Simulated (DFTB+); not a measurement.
## Geometry relaxation of C$_{2}$H$_{7}$GeN (part 1 of 4)

- system: C$_{2}$H$_{7}$GeN, SMILES [CH3][GeH]1[CH2][NH]1
- method: GFN2-xTB, R-SCC, dispersion built in (DFTB+ 25.1)

The geometry: force field.

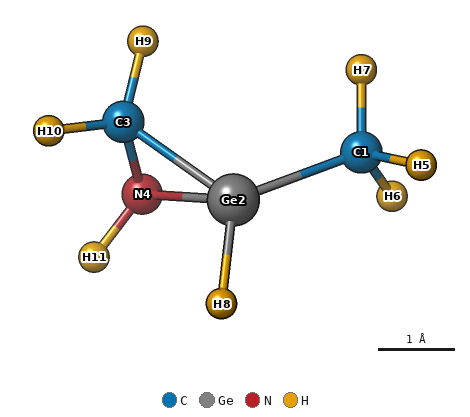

Fig. 1: The input geometry (ball-and-stick view, seen at a tilt; atoms are numbered from 1 in the order of the input). Sticks mark near contacts. Bond lengths as drawn: C–Ge 1.88 to 1.89 Å, C–H 1.12 to 1.17 Å, C–N 1.32 Å, Ge–H 1.53 Å, Ge–N 1.92 Å and H–N 1.05 Å.

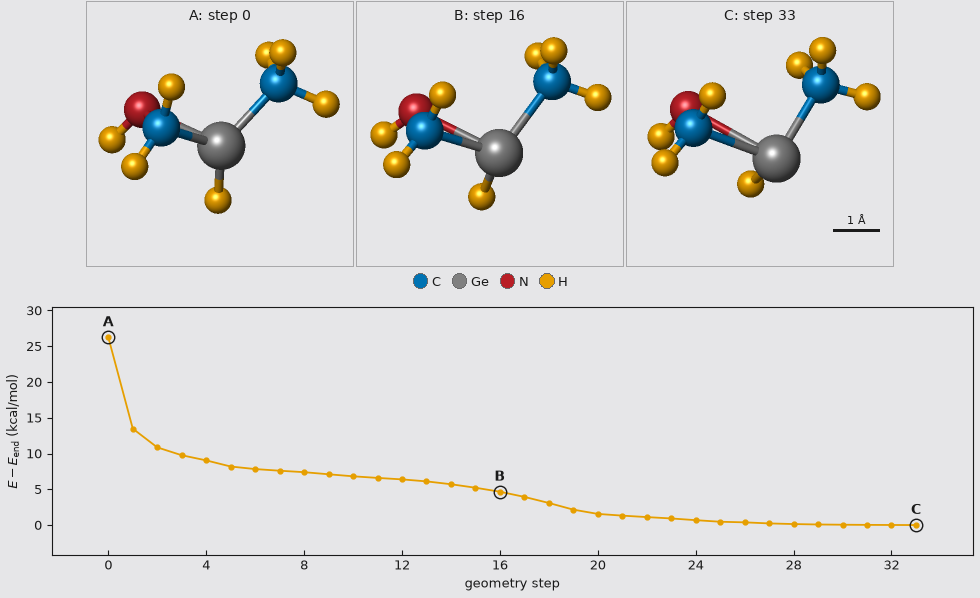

Fig. 2: Frames of the relaxation (ball-and-stick view, seen at a tilt) above the curves, on which the letters mark them (steps are counted from 0).

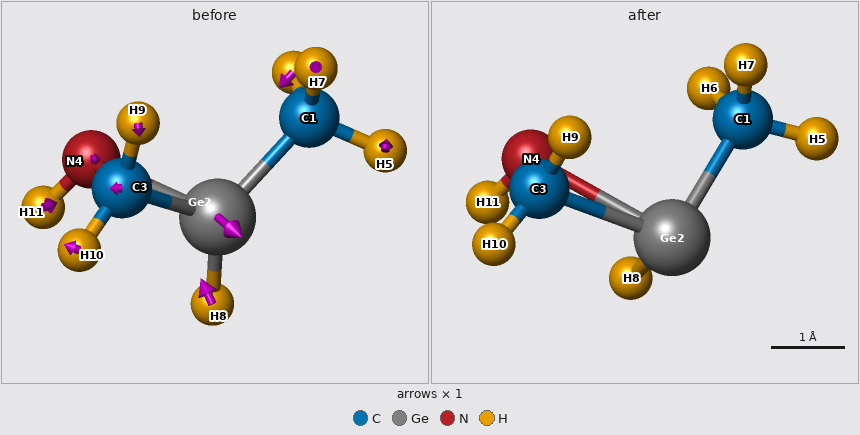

Fig. 3: Before (left) and after (right) the relaxation, at one scale (ball-and-stick view, seen at a tilt). The pink arrows give the displacements, at true length. Ge2 moves most after the best rigid fit: 0.58 Å. Largest moves by element: Ge 0.58 Å, H 0.39 Å, C 0.18 Å, N 0.14 Å. Distances before and after: Ge2–N4 1.921 → 2.256 Å, Ge2–C3 1.884 → 2.170 Å, C1–Ge2 1.888 → 2.018 Å, C3–H9 1.169 → 1.082 Å. Among the angles that change: N4–Ge2–H8 108.2° → 75.0°, C3–Ge2–H8 123.6° → 100.1°, C1–Ge2–H8 121.3° → 100.5°. After 33 geometry steps the energy has fallen by 26.2 kcal/mol. (Atoms are counted from 1 in the order of the input.)

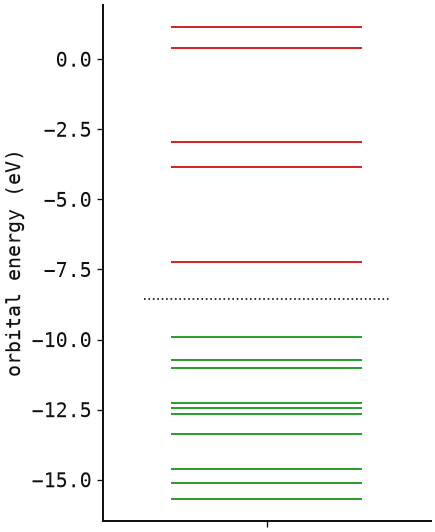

Fig. 4: Orbital energies near the frontier; the dotted line parts filled from empty levels, and levels within 0.02 eV of each other stand side by side. Highest filled −9.89 eV, lowest empty −7.22 eV, 2.67 eV apart.

The input that produced these results follows, with the program's output.

## The input (dftb_in.hsd)
```
Geometry = GenFormat {
  <<< "start.gen"
}
Driver = GeometryOptimisation {
  Optimiser = Rational {}
  MaxSteps = 200
  Convergence = {
    GradElem = 0.001
  }
  AppendGeometries = Yes
}
Hamiltonian = xTB {
  Method = "GFN2-xTB"
  SCCTolerance = 1e-08
}
Analysis = {
  PrintForces = Yes
}
Options = {
  WriteResultsTag = Yes
}
InputVersion = 25.1
```

## File start.gen
```
11 C
C Ge N H
   1  1     -0.971000      1.413400     -0.151800
   2  2     -0.018900     -0.110400     -0.730000
   3  1      1.275500     -0.722000      0.494300
   4  3      0.130500     -1.327100      0.749100
   5  4     -1.205800      2.105200     -1.057100
   6  4     -1.987200      1.153600      0.272800
   7  4     -0.409400      2.019000      0.601000
   8  4     -0.462700     -0.906000     -1.960900
   9  4      1.581700      0.024300      1.340100
  10  4      2.073800     -1.410000      0.105300
  11  4      0.058800     -2.296900      0.357800
```

Run as:
```bash
dftb+ > run.log
```

## What the program printed
```
|  DFTB+ development version (commit: a23bfb2)

Reading input file 'dftb_in.hsd'
Parser version: 14

--------------------------------------------------------------------------------

Processed input in HSD format written to 'dftb_pin.hsd'

Starting initialization...
--------------------------------------------------------------------------------
OpenMP threads:              1
Chosen random seed:          574395937
Current stacksize:           unlimited
Mode:                        Geometry optimisation relaxation
Self consistent charges:     Yes
SCC-tolerance:                 0.100000E-07
Max. scc iterations:                    100
Shell resolved Hubbard:      Yes
Spin polarisation:           No
Nr. of up electrons:            12.000000
Nr. of down electrons:          12.000000
Periodic boundaries:         No
Electronic solver:           Relatively robust
Mixer:                       Broyden mixer
Mixing parameter:                  0.200000
Nr. of chrg. vec. in memory:            100
Max. SCC-cycles:                        100
Max. nr. of geometry steps:             200
tblite library version:      0.3.0
-> parametrization:          GFN2-xTB
-> repulsion:                Yes
-> dispersion:               Yes
-> halogen bonding:          No
-> electrostatics:           Yes
   -> isotropic:             Yes
   -> anisotropic:           Yes
   -> third-order:           Yes
Electronic temperature:              0.950045E-03 H      0.258520E-01 eV
Initial charges:             Set automatically (system chrg:   0.000E+00)
Included shells:             C:  s, p
                            Ge:  s, p, d
                             N:  s, p
                             H:  s
Extra options:
                             Mulliken analysis
                             Force calculation
Force type                   original

--------------------------------------------------------------------------------

***  Geometry step: 0

 iSCC Total electronic   Diff electronic      SCC error
    1   -0.12658732E+02    0.00000000E+00    0.14294988E+01
    2   -0.12718786E+02   -0.12658732E+02    0.72196220E+00
    3   -0.12728158E+02   -0.60054063E-01    0.59557348E+00
    4   -0.12729036E+02   -0.93717842E-02    0.53420300E+00
    5   -0.12717093E+02   -0.87848208E-03    0.15989525E+00
    6   -0.12719225E+02    0.11943435E-01    0.35718458E-01
    7   -0.12719398E+02   -0.21328527E-02    0.32647051E-01
    8   -0.12719919E+02   -0.17210382E-03    0.77561784E-02
    9   -0.12720012E+02   -0.52138621E-03    0.29012602E-02
   10   -0.12720051E+02   -0.92898339E-04    0.10128041E-02
   11   -0.12720074E+02   -0.39322345E-04    0.24327870E-03
   12   -0.12720074E+02   -0.22844950E-04    0.12876881E-03
   13   -0.12720072E+02    0.45032112E-06    0.36743811E-04
   14   -0.12720072E+02    0.11594662E-05    0.68488755E-05
   15   -0.12720072E+02    0.25024876E-06    0.37186460E-05
   16   -0.12720072E+02   -0.14775992E-07    0.30201915E-06
   17   -0.12720072E+02    0.57541101E-08    0.10707394E-06
   18   -0.12720072E+02    0.50650701E-08    0.50440965E-07
   19   -0.12720072E+02    0.72989970E-09    0.33990629E-08

Total Energy:                      -12.5922893716 H         -342.6536 eV
Extrapolated to 0K:                -12.5922893716 H         -342.6536 eV
Total Mermin free energy:          -12.5922893716 H         -342.6536 eV
Force related energy:              -12.5922893716 H         -342.6536 eV

total energy  -1.2592289E+01 H       energy change -1.2592289E+01 H
gradient norm  1.8854522E-01 H/a0    max. gradient  1.0615398E-01 H/a0
step length    0.0000000E+00 a0      max. step      0.0000000E+00 a0

--------------------------------------------------------------------------------

***  Geometry step: 1

 iSCC Total electronic   Diff electronic      SCC error
    1   -0.12735010E+02    0.00000000E+00    0.17853424E+00
    2   -0.12737102E+02   -0.14938171E-01    0.16998947E+00
    3   -0.12737525E+02   -0.20919631E-02    0.10914843E+00
    4   -0.12737642E+02   -0.42288401E-03    0.79424501E-01
    5   -0.12737893E+02   -0.11718232E-03    0.19656260E-01
    6   -0.12737931E+02   -0.25031199E-03    0.44271480E-02
    7   -0.12737929E+02   -0.38705315E-04    0.16038604E-02
    8   -0.12737924E+02    0.26288707E-05    0.46332157E-03
    9   -0.12737925E+02    0.46923054E-05    0.21809734E-03
   10   -0.12737923E+02   -0.96268919E-06    0.35973245E-04
   11   -0.12737923E+02    0.15284897E-05    0.26419569E-04
   12   -0.12737923E+02    0.80359682E-07    0.29515723E-05
   13   -0.12737923E+02   -0.17324400E-08    0.49744012E-06
   14   -0.12737923E+02   -0.12978234E-07    0.26378524E-06
   15   -0.12737923E+02   -0.18431852E-08    0.54659517E-07
   16   -0.12737923E+02   -0.92642516E-09    0.64306789E-08

Total Energy:                      -12.6126357127 H         -343.2073 eV
Extrapolated to 0K:                -12.6126357127 H         -343.2073 eV
Total Mermin free energy:          -12.6126357127 H         -343.2073 eV
Force related energy:              -12.6126357127 H         -343.2073 eV

total energy  -1.2612636E+01 H       energy change -2.0346341E-02 H
gradient norm  6.3794488E-02 H/a0    max. gradient  2.5106123E-02 H/a0
step length    1.8228057E-01 a0      max. step      1.0262689E-01 a0

--------------------------------------------------------------------------------

***  Geometry step: 2

 iSCC Total electronic   Diff electronic      SCC error
    1   -0.12747733E+02    0.00000000E+00    0.63558268E-01
    2   -0.12747832E+02   -0.98091343E-02    0.58939060E-01
    3   -0.12747953E+02   -0.98974263E-04    0.23850905E-01
    4   -0.12748072E+02   -0.12118407E-03    0.14366719E-01
    5   -0.12748164E+02   -0.11907178E-03    0.43641703E-02
    6   -0.12748167E+02   -0.92245808E-04    0.86519738E-03
    7   -0.12748166E+02   -0.30720809E-05    0.33312547E-03
    8   -0.12748162E+02    0.11500043E-05    0.15706318E-03
    9   -0.12748160E+02    0.42549223E-05    0.79573459E-04
   10   -0.12748160E+02    0.12845740E-05    0.12839684E-04
   11   -0.12748160E+02    0.41425547E-06    0.20871259E-05
   12   -0.12748160E+02   -0.11881799E-07    0.13900746E-05
   13   -0.12748160E+02   -0.24982061E-08    0.11606548E-06
   14   -0.12748160E+02   -0.19751564E-07    0.21230987E-07
   15   -0.12748160E+02   -0.16092603E-08    0.11956083E-07
   16   -0.12748160E+02   -0.11755930E-09    0.17008423E-08

Total Energy:                      -12.6168059131 H         -343.3208 eV
Extrapolated to 0K:                -12.6168059131 H         -343.3208 eV
Total Mermin free energy:          -12.6168059131 H         -343.3208 eV
Force related energy:              -12.6168059131 H         -343.3208 eV

total energy  -1.2616806E+01 H       energy change -4.1702004E-03 H
gradient norm  3.4766031E-02 H/a0    max. gradient  1.2945915E-02 H/a0
step length    9.4962682E-02 a0      max. step      4.1828191E-02 a0

--------------------------------------------------------------------------------

***  Geometry step: 3

 iSCC Total electronic   Diff electronic      SCC error
    1   -0.12755638E+02    0.00000000E+00    0.44509410E-01
    2   -0.12755700E+02   -0.74782048E-02    0.33724607E-01
    3   -0.12755807E+02   -0.61435877E-04    0.15383424E-01
    4   -0.12755894E+02   -0.10744235E-03    0.83218019E-02
    5   -0.12755981E+02   -0.86636141E-04    0.18823093E-02
    6   -0.12755980E+02   -0.87175463E-04    0.12901790E-02
    7   -0.12755969E+02    0.79312665E-06    0.26129729E-03
    8   -0.12755968E+02    0.11017336E-04    0.12740933E-03
    9   -0.12755967E+02    0.12631563E-05    0.20022169E-04
   10   -0.12755967E+02    0.73735041E-06    0.11665649E-04
   11   -0.12755967E+02   -0.89649982E-07    0.24623033E-05
   12   -0.12755967E+02   -0.32037091E-07    0.13644973E-05
   13   -0.12755967E+02   -0.10068321E-07    0.16744303E-06
   14   -0.12755967E+02   -0.99313944E-08    0.12538489E-07
   15   -0.12755967E+02   -0.80554230E-10    0.81739056E-08

Total Energy:                      -12.6185556897 H         -343.3684 eV
Extrapolated to 0K:                -12.6185556897 H         -343.3684 eV
Total Mermin free energy:          -12.6185556897 H         -343.3684 eV
Force related energy:              -12.6185556897 H         -343.3684 eV

total energy  -1.2618556E+01 H       energy change -1.7497766E-03 H
gradient norm  2.8989609E-02 H/a0    max. gradient  1.0996186E-02 H/a0
step length    8.2017099E-02 a0      max. step      3.3861807E-02 a0

--------------------------------------------------------------------------------

***  Geometry step: 4

 iSCC Total electronic   Diff electronic      SCC error
    1   -0.12760228E+02    0.00000000E+00    0.30902656E-01
    2   -0.12760269E+02   -0.42609422E-02    0.29151291E-01
    3   -0.12760360E+02   -0.41045651E-04    0.17689442E-01
    4   -0.12760427E+02   -0.90501395E-04    0.35664968E-02
    5   -0.12760445E+02   -0.67252941E-04    0.20239896E-02
    6   -0.12760444E+02   -0.18016269E-04    0.17109619E-02
    7   -0.12760439E+02    0.81196684E-06    0.34625441E-03
    8   -0.12760438E+02    0.51364365E-05    0.86652385E-04
    9   -0.12760438E+02    0.63536251E-06    0.39141665E-04
   10   -0.12760438E+02    0.20356111E-06    0.13602835E-04
   11   -0.12760438E+02    0.18213666E-06    0.13658186E-05
   12   -0.12760438E+02   -0.20289958E-07    0.47684154E-06
   13   -0.12760438E+02   -0.84855358E-08    0.19072973E-06
   14   -0.12760438E+02   -0.32350478E-08    0.65940693E-08

Total Energy:                      -12.6197025427 H         -343.3996 eV
Extrapolated to 0K:                -12.6197025427 H         -343.3996 eV
Total Mermin free energy:          -12.6197025427 H         -343.3996 eV
Force related energy:              -12.6197025427 H         -343.3996 eV

total energy  -1.2619703E+01 H       energy change -1.1468530E-03 H
gradient norm  2.7319175E-02 H/a0    max. gradient  9.8753969E-03 H/a0
step length    6.9285651E-02 a0      max. step      2.7063812E-02 a0

--------------------------------------------------------------------------------

***  Geometry step: 5

 iSCC Total electronic   Diff electronic      SCC error
    1   -0.12763579E+02    0.00000000E+00    0.68081896E-01
    2   -0.12763648E+02   -0.31408908E-02    0.58573044E-01
    3   -0.12763791E+02   -0.69164875E-04    0.20375728E-01
    4   -0.12763842E+02   -0.14328444E-03    0.51067579E-02
    5   -0.12763840E+02   -0.50961971E-04    0.30764034E-02
    6   -0.12763839E+02    0.24262769E-05    0.24376768E-02
    7   -0.12763836E+02    0.86069053E-06    0.42731675E-03
    8   -0.12763836E+02    0.27622656E-05    0.15892654E-03
    9   -0.12763836E+02   -0.25931516E-07    0.71583460E-04
   10   -0.12763836E+02    0.13483650E-06    0.20777974E-04
   11   -0.12763836E+02    0.29181400E-06    0.24270517E-05
   12   -0.12763836E+02   -0.19536120E-07    0.10343224E-05
   13   -0.12763836E+02   -0.75409297E-08    0.21570255E-06
   14   -0.12763836E+02   -0.48525539E-08    0.14304442E-07
   15   -0.12763836E+02   -0.35278269E-09    0.23577404E-08

Total Energy:                      -12.6210665035 H         -343.4367 eV
Extrapolated to 0K:                -12.6210665035 H         -343.4367 eV
Total Mermin free energy:          -12.6210665035 H         -343.4367 eV
Force related energy:              -12.6210665035 H         -343.4367 eV

total energy  -1.2621067E+01 H       energy change -1.3639608E-03 H
gradient norm  2.1635167E-02 H/a0    max. gradient  7.6914477E-03 H/a0
step length    1.1327045E-01 a0      max. step      4.7402961E-02 a0

--------------------------------------------------------------------------------

***  Geometry step: 6

 iSCC Total electronic   Diff electronic      SCC error
    1   -0.12763317E+02    0.00000000E+00    0.47850333E-01
    2   -0.12763364E+02    0.51854696E-03    0.37824109E-01
    3   -0.12763418E+02   -0.46686068E-04    0.90646689E-02
    4   -0.12763449E+02   -0.54393258E-04    0.25450904E-02
    5   -0.12763443E+02   -0.30100211E-04    0.10578886E-02
    6   -0.12763442E+02    0.57892741E-05    0.55595526E-03
    7   -0.12763442E+02    0.12775717E-05    0.34424459E-03
    8   -0.12763442E+02   -0.88182214E-06    0.61685631E-04
    9   -0.12763442E+02   -0.80942016E-07    0.38891773E-04
   10   -0.12763442E+02    0.43007873E-07    0.70040855E-05
   11   -0.12763442E+02    0.38237447E-07    0.90108070E-06
   12   -0.12763442E+02   -0.15985632E-07    0.32793020E-06
   13   -0.12763442E+02    0.93111652E-09    0.96774593E-07
   14   -0.12763442E+02    0.89660901E-09    0.68787728E-08

Total Energy:                      -12.6216365765 H         -343.4522 eV
Extrapolated to 0K:                -12.6216365765 H         -343.4522 eV
Total Mermin free energy:          -12.6216365765 H         -343.4522 eV
Force related energy:              -12.6216365765 H         -343.4522 eV

total energy  -1.2621637E+01 H       energy change -5.7007295E-04 H
gradient norm  1.5913630E-02 H/a0    max. gradient  8.0342963E-03 H/a0
step length    6.3075256E-02 a0      max. step      2.5348092E-02 a0

--------------------------------------------------------------------------------
```

The DFTB+ run behind this (11 atoms in its input) needed 0.99 s (wall time) on one thread of Intel Xeon Platinum 8488C (Sapphire Rapids). The host was shared with other jobs.
